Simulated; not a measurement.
**Band extrema and thermoelectric coefficients of AlGaN2 ([0001] superlattice of 3 + 3 bilayers, cell built by hand)**

How do electrons and holes move in AlGaN2 ([0001] superlattice of 3 + 3 bilayers, cell built by hand)? Find the band edges, their curvature and the transport coefficients against doping.

Method: DFT r2SCAN, scalar-relativistic, plane waves, PAW; PAW set soft_1.

The structure was built from a prototype and need not be the compound's stable phase.

### 1. The starting structure

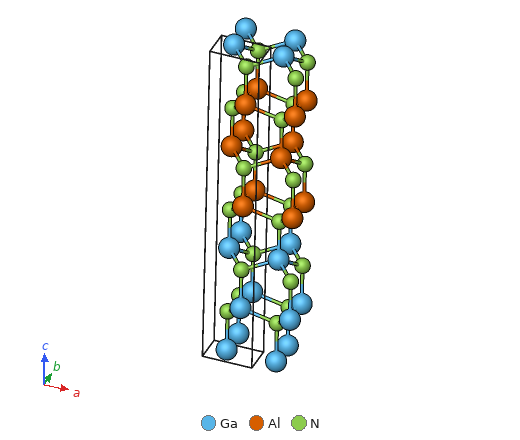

The cell as given, slightly off an axis (gallium blue, aluminium orange, nitrogen green). 2×2×1 cells are drawn. Some periodic images of atoms are drawn too.

Coordinates:

```cif
data_structure
_symmetry_space_group_name_H-M 'P3m1'
_symmetry_Int_Tables_number 156
_cell_length_a 3.1500
_cell_length_b 3.1500
_cell_length_c 15.3090
_cell_angle_alpha 90.000
_cell_angle_beta 90.000
_cell_angle_gamma 120.000
_cell_volume 131.55
loop_
_atom_site_label
_atom_site_type_symbol
_atom_site_symmetry_multiplicity
_atom_site_Wyckoff_symbol
_atom_site_fract_x
_atom_site_fract_y
_atom_site_fract_z
_atom_site_occupancy
Ga1 Ga 1 b 0.33333 0.66667 0.00000 1
Ga2 Ga 1 c 0.66667 0.33333 0.16667 1
Ga3 Ga 1 b 0.33333 0.66667 0.33333 1
Al1 Al 1 c 0.66667 0.33333 0.50000 1
Al2 Al 1 b 0.33333 0.66667 0.66667 1
Al3 Al 1 c 0.66667 0.33333 0.83333 1
N1 N 1 b 0.33333 0.66667 0.12500 1
N2 N 1 c 0.66667 0.33333 0.29167 1
N3 N 1 b 0.33333 0.66667 0.45833 1
N4 N 1 c 0.66667 0.33333 0.62500 1
N5 N 1 b 0.33333 0.66667 0.79167 1
N6 N 1 c 0.66667 0.33333 0.95833 1
```

### 2. A first look on a coarse mesh

A coarse mesh with broad smearing shows cheaply whether there is a gap and how far the cell is from rest. The later settings follow from it.

input.yaml reads:

```yaml
crystal:
  lattice:
    - [3.15, 0.0, 0.0]
    - [-1.575, 2.72798, 0.0]
    - [0.0, 0.0, 15.309]
  atoms:
    - { symbol: Ga, position: [0.333333, 0.666667, 0.0] }
    - { symbol: Ga, position: [0.666667, 0.333333, 0.166667] }
    - { symbol: Ga, position: [0.333333, 0.666667, 0.333333] }
    - { symbol: Al, position: [0.666667, 0.333333, 0.5] }
    - { symbol: Al, position: [0.333333, 0.666667, 0.666667] }
    - { symbol: Al, position: [0.666667, 0.333333, 0.833333] }
    - { symbol: "N", position: [0.333333, 0.666667, 0.125] }
    - { symbol: "N", position: [0.666667, 0.333333, 0.291667] }
    - { symbol: "N", position: [0.333333, 0.666667, 0.458333] }
    - { symbol: "N", position: [0.666667, 0.333333, 0.625] }
    - { symbol: "N", position: [0.333333, 0.666667, 0.791667] }
    - { symbol: "N", position: [0.666667, 0.333333, 0.958333] }
kpoints:
  mp_grid: { grid: [6, 6, 2] }
hamiltonian:
  xc: r2scan
  pseudopotentials: { kind: paw, paw: { folder: soft_1 } }
scf:
  occupations: { method: gaussian, width: 0.1 }
output:
  forces: true
  stress: true
  eigenvalues: true
basis:
  ecutwfc: 600.0
```

Started as:

```sh
> dft run input.yaml --threads 4 --pin off --max-ram 10240MiB --backend cpu --events-out ev --progress --plain --runs-dir out
```

Numbers of over 12 decimals in the logs are rounded to 6 here.

The program printed:

```text
Warning: the atoms were moved onto the symmetric positions of the space group found under crystal.symmetry.tolerance 1.0e-5 (fractional; no operation is sought that the atoms, as they stand in a round, miss by more than twice it, and no atom is moved by as much as it), and the run uses the moved positions. Before a round's move an operation carried an atom to 3.15e-6 Å from where it should land, the largest such dist [...]
Engine: dft, x86_64-unknown-linux-gnu
Pseudopotentials: kind: paw
Pseudopotential: Ga, paw, valence charge 13, recommended cutoff 500 eV (meta_gga), soft_1/Ga.paw
Pseudopotential: Al, paw, valence charge 3, recommended cutoff 500 eV (meta_gga), soft_1/Al.paw
Pseudopotential: N, paw, valence charge 5, recommended cutoff 500 eV (meta_gga), soft_1/N.paw
Functional definition: r2SCAN
  parameter k0 = 0.174
  parameter k1 = 0.065
  parameter a1 = 4.9479
  exchange = r2scan_x(k0 = k0, k1 = k1, a1 = a1)
  correlation = r2scan_c
Crystal: 12 atoms, lattice volume = 131.552 Å³
Basis set: ecut = 600 eV, 4405 PW (Γ), exchange–correlation on 108×108×500 points (64 copies of the dense FFT grid, shifted against one another)
Bands: 51, of which v1, the nominal top of the filled ones, is band 39 counted from 1 (38 counted from 0)
Symmetry: 6 space group operations
Space group: P3m1 (ITA 156), of the structure as read, at distance tolerance 5.1e-5 Å
k-points: 14 of 72 (time reversal used)
Non-local potential: Ga, projectors of the file, l = 0: 2, l = 1: 2, l = 2: 3, l = 3: 1
Non-local potential: Al, projectors of the file, l = 0: 2, l = 1: 2, l = 2: 1
Non-local potential: N, projectors of the file, l = 0: 2, l = 1: 2, l = 2: 1
PAW form: soft (Blöchl's): semilocal exchange-correlation on the pseudo side does not see the compensation charge
PAW frozen core: Ga, regenerated for the run's functional (the file was generated under x = pbe(κ = 0.804, μ = 0.219515), c = pbe(β = 0.066725))
PAW frozen core: Al, regenerated for the run's functional (the file was generated under x = pbe(κ = 0.804, μ = 0.219515), c = pbe(β = 0.066725))
PAW frozen core: N, regenerated for the run's functional (the file was generated under x = pbe(κ = 0.804, μ = 0.219515), c = pbe(β = 0.066725))
PAW one-centre angular grid: Ga, 590 points (default); XC on 160 Gauss nodes
PAW one-centre angular grid: Al, 302 points (default); XC on 160 Gauss nodes
PAW one-centre angular grid: N, 302 points (default); XC on 160 Gauss nodes
Initial density: superposition of atomic densities (chi_scale 0.1, normalization cell, long waves of neutral atoms (reshape's long-wave potential 2.80 eV rms, cloud 1.93 Å wide))
Initial wavefunctions: pseudopotential atomic-orbital guess
Functional: x = r2scan, c = r2scan; τ floored in thin density (d = 2e-4 eV/Å³)
SCF iter   1: F=—  HF=-15318.755716 eV  |F-HF|=—  |Δ(HF+E_count)|=         —  Δρ=1.27e-1  dr2=2.03e1  dr2_τ=2.31e0  ethr=3.10e-3  ⟨swp⟩=6.7  Hψ=2771  notcnv=0  defer=3
preconditioner: auto → Resta (q_TF=auto, 2.501 Å⁻¹)  ε∞=3.7  [insulator: Δε(μ)=3.586 eV  Ē_g=17.363 eV  σ=0.100 eV  W_gap=1.00  n_scr=42 (ndim 8)  ℏωp=28.6 eV  f_vac=0.000  D(μ)=0.00/eV (n_scr^D=0)  ε∞_Penn≈3.7]
SCF iter   2: F=—  HF=-15314.069279 eV  |F-HF|=—  |Δ(HF+E_count)|=    4.69e0  Δρ=5.12e-2  dr2=2.15e0  dr2_τ=3.59e-1  ethr=3.10e-3  ⟨swp⟩=3.0  Hψ=1546  notcnv=0  defer=81
SCF iter   3: F=—  HF=-15314.428380 eV  |F-HF|=—  |Δ(HF+E_count)|=   3.59e-1  Δρ=2.11e-2  dr2=4.22e-1  dr2_τ=2.42e-2  ethr=2.75e-3  ⟨swp⟩=2.1  Hψ=795  notcnv=0  defer=39
automatic band count: iteration 3 solves 48 bands in place of 51: the levels show a gap, and the empty bands left out lie too high to hold charge; the band table lists the bands solved (type scf.n_extra_bands for more)
SCF iter   4: F=—  HF=-15314.429671 eV  |F-HF|=—  |Δ(HF+E_count)|=   1.29e-3  Δρ=3.92e-3  dr2=9.65e-3  dr2_τ=7.01e-4  ethr=5.41e-4  ⟨swp⟩=3.1  Hψ=1265  notcnv=0  defer=39
SCF iter   5: F=—  HF=-15314.433839 eV  |F-HF|=—  |Δ(HF+E_count)|=   4.17e-3  Δρ=7.12e-4  dr2=8.72e-4  dr2_τ=4.59e-5  ethr=1.24e-5  ⟨swp⟩=2.0  Hψ=1110  notcnv=0  defer=39
SCF iter   6: F=—  HF=-15314.433709 eV  |F-HF|=—  |Δ(HF+E_count)|=   1.29e-4  Δρ=2.93e-4  dr2=1.11e-4  dr2_τ=1.08e-5  ethr=1.12e-6  ⟨swp⟩=2.0  Hψ=1158  notcnv=0  defer=39
SCF iter   7: F=—  HF=-15314.433668 eV  |F-HF|=—  |Δ(HF+E_count)|=   4.10e-5  Δρ=9.26e-5  dr2=7.86e-6  dr2_τ=3.50e-7  ethr=1.42e-7  ⟨swp⟩=2.0  Hψ=1158  notcnv=0  defer=39
SCF iter   8: F=—  HF=-15314.433655 eV  |F-HF|=—  |Δ(HF+E_count)|=   1.34e-5  Δρ=3.44e-5  dr2=1.47e-6  dr2_τ=1.79e-7  ethr=1.01e-8  ⟨swp⟩=2.0  Hψ=1218  notcnv=0  defer=39
SCF iter   9: F=—  HF=-15314.433654 eV  |F-HF|=—  |Δ(HF+E_count)|=   4.02e-7  Δρ=1.33e-5  dr2=2.26e-7  dr2_τ=3.25e-8  ethr=1.88e-9  ⟨swp⟩=2.0  Hψ=1173  notcnv=0  defer=39
SCF iter  10: F=-15314.433654 eV  HF=-15314.433654 eV  |F-HF|=4.69e-9  |Δ(HF+E_count)|=   3.11e-8  Δρ=2.80e-6  dr2=7.24e-9  dr2_τ=3.75e-10  ethr=1.28e-10  ⟨swp⟩=11.7  Hψ=3024  notcnv=0
SCF 1 converged in 10 iterations: F = -15314.433654 eV  dr2 = 7.24e-9
  greatest PAW one-centre occupation: 0.994 electrons in one spin orbital (limit 2), on the Ga atom at site 0 (counted from 0), in its partial waves of l = 2
SCF converged after 10 iterations
Free energy (F): -15314.433654 eV
Harris-Foulkes:  -15314.433654 eV  (|F-HF|=4.69e-9)
Internal energy: -15314.433654 eV  (E = F + TS)
E sigma→0 (E₀):  -15314.433654 eV
Fermi energy:    10.027093 eV
--- Per-component energies (eV) ---
  E_band       = -37.216750
  E_kinetic    = 1193.401515
  E_local      = -11488.635324  (includes V_loc(G=0)·N_el)
  E_nonlocal   = -28.606379
  E_hartree    = 6224.903477
  E_xc         = -636.175650
  E_vxc        = -773.479286  (∫ρ·V_xc dr)
  E_paw        = -8239.663779  (= ΣΔE_a)
  E_vpaw       = -1431.499548  (= ΣTr[D̂ρ^β])
  E_aug_tail   = 0.000081  (compensation charges beyond the density's cutoff)
  E_vtau       = 41.793081  (kinetic-family band-sum trace: ∫τ·v_τ [+ j·A + Jᵃ·Aᵃ] dr)
  E_ewald      = -2337.340687
  E_core_change = -2.316909  (= ΣΔE_core)
  E_smearing   = -0.000000  (= −TS)
  E_closure    = 0.000000  (closes the sum)
  Σ components = -15314.433654   (vs F -15314.433654, Δ=0.00e0)
--- Forces (eV/Å), atoms counted from 1 ---
  atom   1  Ga    -0.00000000     0.00000000    -0.20843303
  atom   2  Ga    -0.00000000    -0.00000000    -0.23658294
  atom   3  Ga    -0.00000000     0.00000000    -0.16333825
  atom   4  Al     0.00000000     0.00000000    -0.26170248
  atom   5  Al     0.00000000    -0.00000000    -0.23769070
  atom   6  Al     0.00000000     0.00000000    -0.32555804
  atom   7  N      0.00000000    -0.00000000     0.23202055
  atom   8  N      0.00000000     0.00000000     0.22097557
  atom   9  N      0.00000000    -0.00000000     1.28640680
  atom  10  N      0.00000000     0.00000000     0.24403171
  atom  11  N      0.00000000    -0.00000000     0.24400777
  atom  12  N     -0.00000000     0.00000000    -0.79416339
  max |Σ_I F_I| component: 2.64e-5 eV/Å
--- Stress (GPa, compression-positive) ---
       -1.588463       0.000000      -0.000000
        0.000000      -1.588463       0.000000
       -0.000000       0.000000       0.193691
  P = ⅓ Tr σ = -0.9944 GPa (-9.944 kbar)
--- Band table (eV; the first three rows and the last of 14) ---
  k-point 0: bands = [... 35 lower, 8.0789, 8.1842, 8.4491, 8.4491, 11.6012, 13.1020, 13.3338, 13.8014, ... 5 higher]
  k-point 1: bands = [... 35 lower, 8.0861, 8.0861, 8.4479, 8.4479, 11.9362, 12.4756, 13.6651, 13.8783, ... 5 higher]
  k-point 2: bands = [... 35 lower, 7.4663, 7.7319, 7.9693, 8.1706, 13.0108, 13.9408, 14.1191, 15.0201, ... 5 higher]
  k-point 13: bands = [... 35 lower, 5.9083, 5.9698, 6.9512, 6.9895, 13.8159, 14.3649, 15.8434, 15.9660, ... 5 higher]
```

Elapsed: 20 s, on 4 threads of Intel Xeon at 2.50GHz (Skylake/Cascade Lake), shared host; peak memory 0.83 GiB; 48 s of CPU time.

A gap read on the k-mesh alone can miss the band edges.

This step gave:

```
free energy                         : -15314.4337 eV
pressure                            : -0.9944 GPa
energy per atom                     : -1276.2028 eV
volume per atom                     : 10.96 Å³/atom
VBM k                               : 0, 0, 0
CBM k                               : 0, 0, 0
gap on the ground-state mesh        : 3.152 eV
direct gap on the ground-state mesh : 3.152 eV
```

Force by atom:

```csv
atom,x (eV/Å),y (eV/Å),z (eV/Å),size
Ga1,0.00,0.00,-0.21,0.21
Ga2,0.00,0.00,-0.24,0.24
Ga3,0.00,0.00,-0.16,0.16
Al4,0.00,0.00,-0.26,0.26
Al5,0.00,0.00,-0.24,0.24
Al6,0.00,0.00,-0.33,0.33
N7,0.00,0.00,0.23,0.23
N8,0.00,0.00,0.22,0.22
N9,0.00,0.00,1.29,1.29
N10,0.00,0.00,0.24,0.24
N11,0.00,0.00,0.24,0.24
N12,0.00,0.00,-0.79,0.79
```

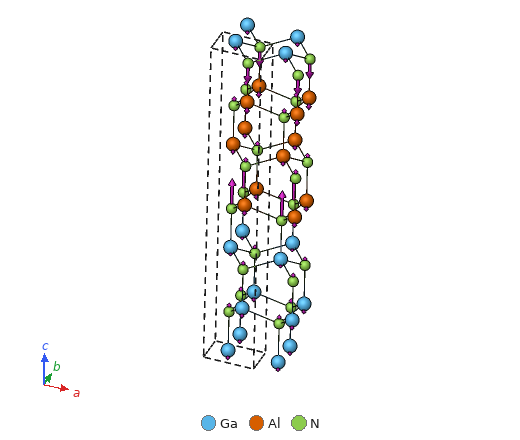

Force as arrows, the longest 1.29 eV/Å. 2×2×1 cells are drawn. Some periodic images of atoms are drawn too.

The cell starts near rest (-1.0 GPa), and the mesh shows a gap of 3.15 eV.

[end of part 1 of 3]

[Launcher and loader lines and one remark on files are left out of these logs.]

[Logs are printed without paths, hosts, clocks, repeated set-up lines and the standing remarks that a program may print on its own settings, such as how far it seeks lower states.]

[Hosts, paths, dates, database ids (printed as entryN), source tags and the programs' standing remarks are cut or masked in the printed files.]
